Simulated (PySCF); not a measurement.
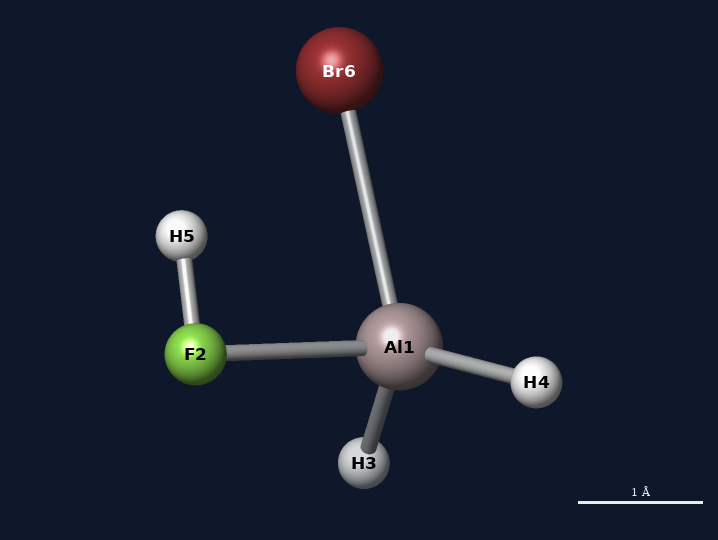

Source: calculation with PySCF.

The view is orthographic, and the bar gives the scale. Geometry: start.

Give an XYZ file in the frame of the picture: x to the right, y up, z towards the viewer, origin at the mean of the atomic positions.

```xyz
6
AlBrFH3
Al   0.51  -0.31  -0.23
F   -1.13  -0.37   0.83
H    0.22  -1.24  -1.41
H    1.62  -0.59   0.79
H   -1.25   0.59   0.62
Br   0.03   1.92  -0.59
```

Cost: the PBE0-D4/def2-SVP run behind this (6 atoms in its input) took 57 s of wall time on 4 threads of Arm Neoverse N1. The host was shared, so the time is rough.
